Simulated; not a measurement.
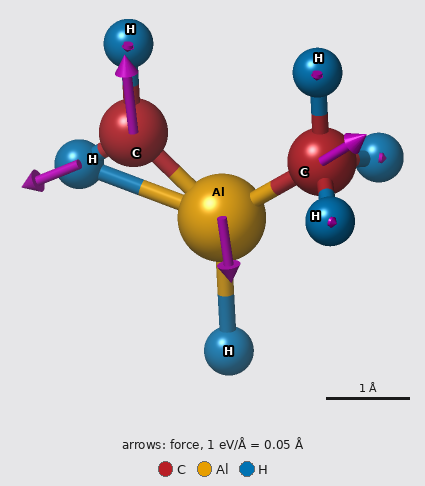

Starting geometry of C₂H₆Al (charge −1) with the computed forces as purple arrows. The picture is a ball-and-stick view, seen at a tilt.

The calculation used RKS PBE-D4/def2-SVPD.

Input
```yaml
crystal:
  periodic: [false, false, false]
  atoms:
    - {symbol: C, position_ang: [-0.752556, 0.562683, -0.980346]}
    - {symbol: Al, position_ang: [0.225455, 0.659789, 0.136818]}
    - {symbol: C, position_ang: [0.374522, -0.843953, 0.594799]}
    - {symbol: H, position_ang: [-1.333925, -0.328918, -1.486461]}
    - {symbol: H, position_ang: [-0.825417, 1.389180, -1.221754]}
    - {symbol: H, position_ang: [1.092783, 1.997177, 0.890456]}
    - {symbol: H, position_ang: [-0.206335, -1.742372, 0.092477]}
    - {symbol: H, position_ang: [1.426599, -0.963939, 0.371064]}
    - {symbol: H, position_ang: [-0.001125, -0.729647, 1.602948]}
basis:
  gaussian: {orbitals: def2-SVPD}
total_charge: -1
hamiltonian: {xc: pbe, dispersion: d4}
relax: {f_tol: 0.03, max_steps: 250}
```

Launched with:
```bash
dft run in.yaml --threads 2 --pin off --events-out ev --progress --plain --max-ram 4352MiB
```

### What follows when this structure is relaxed?

It isn't relaxed: the largest force vector, on C1, is 20.67 eV/Å. The final displacements follow the starting forces only in part (cosine between the two patterns 0.36). H5 moves most after the best rigid fit: 0.89 Å. Largest moves by element: H 0.89 Å, C 0.58 Å, Al 0.10 Å. Some distances before and after: Al2–H5 1.866 → 2.644 Å, Al2–C3 1.579 → 2.025 Å, C1–Al2 1.488 → 1.854 Å, C1–H5 0.864 → 1.108 Å. Among the angles between lasting bonds that change: Al2–C1–H5 101.7° → 124.5°, C1–Al2–C3 102.6° → 124.6°, H8–C3–H9 122.8° → 106.0°. After 8 accepted moves (9 points after the start) the energy has fallen by 826.0 kJ/mol. Largest force component: 15 eV/Å at the start, 0.011 eV/Å at the end. The line search rejected the trial step at point 6 of the run, counted from 0.

The run behind this (9 atoms in its input) took 16 s (wall time) on 2 threads of Arm Neoverse V2. The host was shared with other jobs. The program was a development build.
